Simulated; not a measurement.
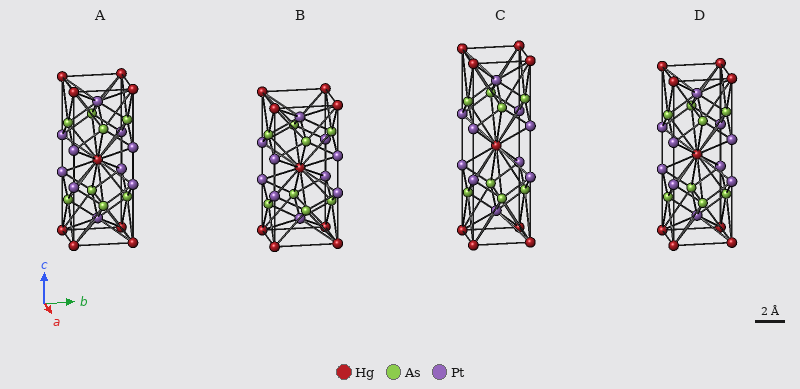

4 geometries from one relaxation of solid HgAs2Pt2 (built on the BaCu2S2-139 type type), in shuffled order. The picture is a ball-and-stick view of the conventional cell (2 times the calculation's cell), seen slightly off an axis. Lengths and directions refer to the drawn axes.

The calculation used an electronic-structure code, DFT, PBEsol, plane waves, PAW. Set-up: plane-wave cutoff 420 eV; k-point mesh 8 × 8 × 8; occupations fermi dirac; smearing width 0.03 eV; no spin polarisation; cell and atoms relaxed; force threshold 0.01 eV/Å; at most 120 steps.

**Put them in the order of the run, from the start to the converged end.**

C, D, A, B. They are steps 0, 2, 4, 13, at +1.119 eV per cell of the calculation, +0.370 eV per cell of the calculation, +0.121 eV per cell of the calculation relative to the last. The largest moves relative to the cell, 0.072 Å, are those of Pt atoms. Hg and As stay in place. The volume changes by −6.4 %, with a = b 4.018 → 4.452 Å (+10.8 %), c 13.026 → 9.931 Å (−23.8 %). Among the contacts that change: Pt–Pt 3.674 → 2.657 Å, As–Hg 3.826 → 3.335 Å, As–As 2.841 → 3.148 Å, As–Pt 2.460 → 2.508 Å. New bonds form, among them: Pt–Pt (3.67 → 2.66 Å). Among the angles between lasting bonds that change: As–Pt–As 109.5° → 125.2°, Pt–As–Pt 109.5° → 125.2°, As–Pt–As 70.5° → 77.8°. The space group stays I4/mmm (No. 139). The energy falls by 1.119 eV per cell of the calculation in 11 accepted moves (13 points after the start). Largest force component: 0.9 eV/Å at the start, 0.00022 eV/Å at the end. Pressure: 1.56 GPa at the start and 0.00 GPa at the end. The SCF was repeated twice at an unchanged geometry on a basis and grid sized afresh for the cell, which shifted the energy by 8.1 meV per cell of the calculation at most. Cost: 2.4 min on 2 threads of Arm Neoverse V2 (shared host), peak memory 0.6 GiB.
